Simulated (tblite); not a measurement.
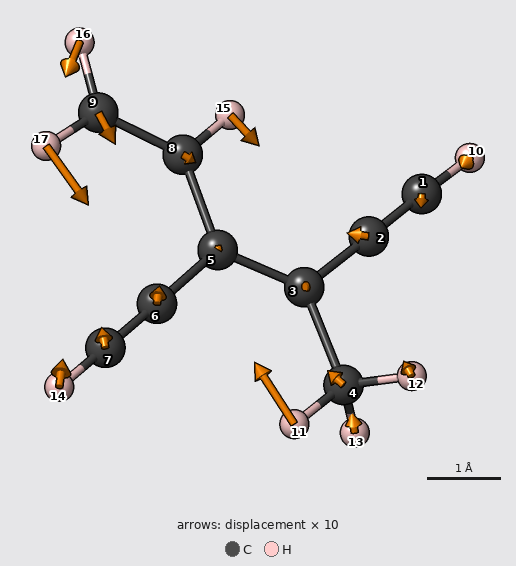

This is a relaxation of C9H8. The starting structure is drawn; orange arrows show the displacements, magnified 10 times. The two geometries are superimposed by the best rigid fit.

The picture is a ball-and-stick view, seen at a tilt.

These are results of tblite 0.8.0, GFN2-xTB geometry optimisation, gas phase, not measurements. 

### Describe the change and its energy.

The energy falls by 0.108 eV in 32 geometry steps. The atom that moves furthest after the best rigid fit is H11 (0.10 Å). Largest moves by element: H 0.10 Å, C 0.05 Å. Some distances before and after: C2–C3 1.441 → 1.409 Å, C3–C4 1.525 → 1.498 Å, C5–C8 1.474 → 1.454 Å, C5–C6 1.436 → 1.416 Å. Bond angles that change, for instance: C9–C8–H15 117.2° → 120.6°, C3–C4–H11 113.6° → 110.7°, H11–C4–H13 106.4° → 109.2°.
